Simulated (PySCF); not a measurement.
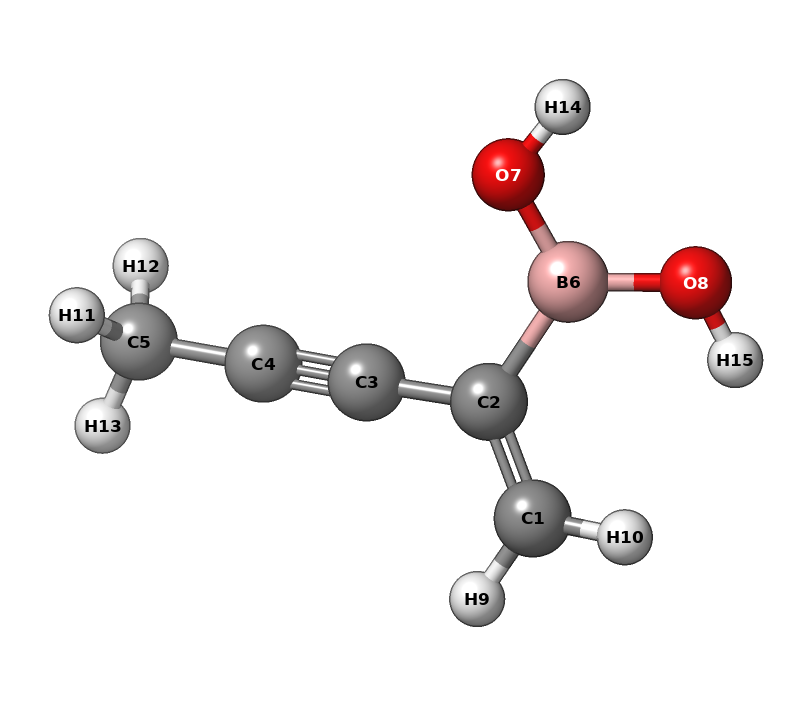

The computed structure is the end point of a GFN2-xTB optimisation. No frequency run is at hand to confirm it as a minimum. Properties computed with B3LYP/pcJ-1 indirect spin-spin coupling, non-relativistic, gas phase (PySCF 2.14.0). Isotopes: 11B, 13C, 1H, 17O.

Give the spin–spin coupling constants of these pairs, with the number of bonds between them: C2/B6, B6/O8, B6/O7, C1/B6, C3/B6, B6/H15, C4/B6, B6/H9.

```tsv
pair	bonds apart	J (Hz)
C2, B6	1	85.4
B6, O8	1	−10.2
B6, O7	1	−12.9
C1, B6	2	1.3
C3, B6	2	0.9
B6, H15	2	−0.7
C4, B6	3	2.2
B6, H9	3	10.8
```

The geometry is semi-empirical. Around B such bond lengths and angles can be off by a tenth of an ångström or more and by several degrees, and values that hang on the shape move with them.

Timing: the B3LYP/pcJ-1 indirect spin-spin coupling run behind this (15 atoms in its input) took 3.9 min (wall time) on one thread of Intel Xeon at 2.5 GHz, with a peak memory of 1.1 GiB. The host was shared with other jobs.
